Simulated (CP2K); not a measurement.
# Acetaldehyde: bond lengths and angles

Acetaldehyde (C₂H₄O), its geometry optimised with PBE in CP2K. Hydrogen atoms carry no label.

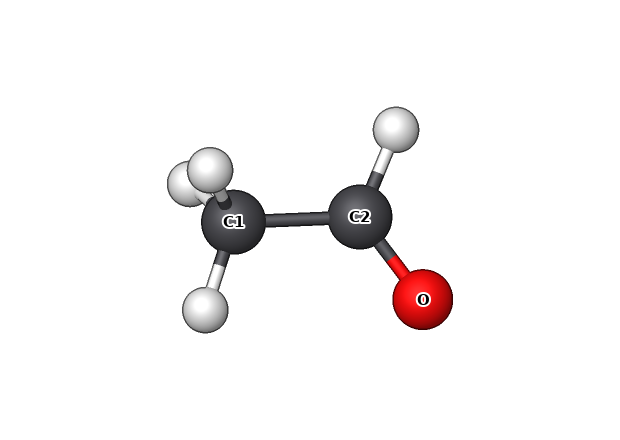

Among the bonds without hydrogen the shortest is a C–O bond with 1.221 Å, the longest a C–C bond with 1.502 Å.

| bond | length (Å) |
| --- | --- |
| C1–C2 | 1.502 |
| C2–O | 1.221 |

| angle | degrees |
| --- | --- |
| C1–C2–O | 124.6 |

Run time: 29 s on 2 threads of Arm Neoverse V1, shared host (CP2K, relaxation, PBE, C2H4O, 7 atoms, basis TZV2P-MOLOPT).
